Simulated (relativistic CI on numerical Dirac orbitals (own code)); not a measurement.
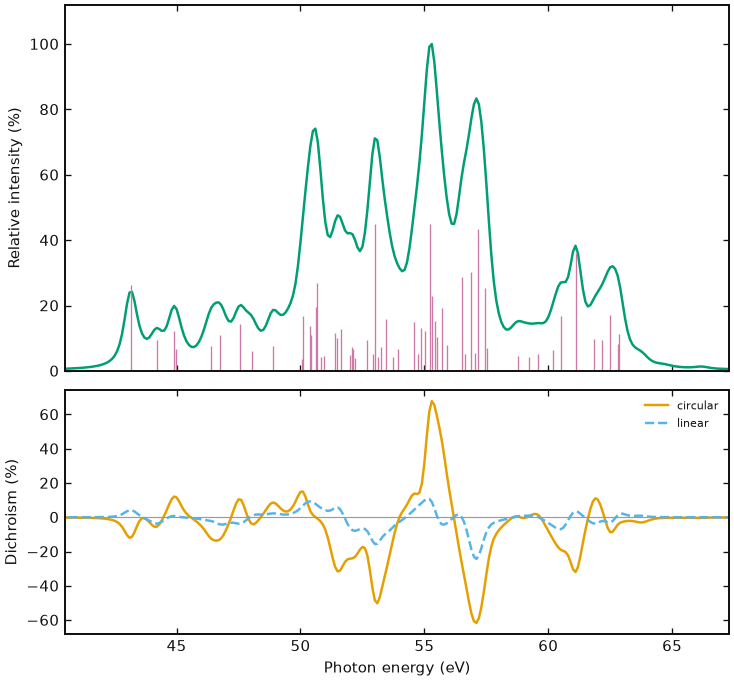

M₂,₃ X-ray absorption of Cr²⁺ (chromium, Z = 24), [Ar] 3d⁴, in a field of Oh symmetry with 10Dq = 27,750 cm⁻¹. Sticks are the strongest transitions, on a scale of their own. Multiplet model: relativistic Dirac–Coulomb–Breit theory, one configuration a step, Slater integrals scaled by 0.8, 10 K, Voigt broadening (Lorentzian 0.48 eV, Gaussian 0.3 eV full widths), computed with a radial Dirac CI code. Dichroism is for the ground state at zero temperature, magnetised by an exchange field of 10 meV on Sz (linear: z less the mean of x and y).

Q: Give the peaks, the centroid and the ground-state spin.

A: The main maxima lie at 43.2 eV (24), 44.9 eV (20), 46.7 eV (21), 47.6 eV (20), 48.9 eV (19), 50.6 eV (74), 51.5 eV (48), 53.0 eV (71), 55.3 eV (100), 57.1 eV (83), 61.1 eV (38) and 62.6 eV (32), heights in % of the largest; the centroid is at 54.0 eV. The ground state has S = 1.00. The circular dichroism (Δm = −1 less Δm = +1) is largest at 55.3 eV, 68 % of the isotropic maximum. The magnetised ground state has ⟨Lz⟩ = −0.65 and ⟨Sz⟩ = −0.64.

Known limits: free-ion energies, so absolute edge positions are off by a few eV from solids; core and valence shell share one n, so the strongest features autoionise and are far broader and can lie several eV off in experiment.
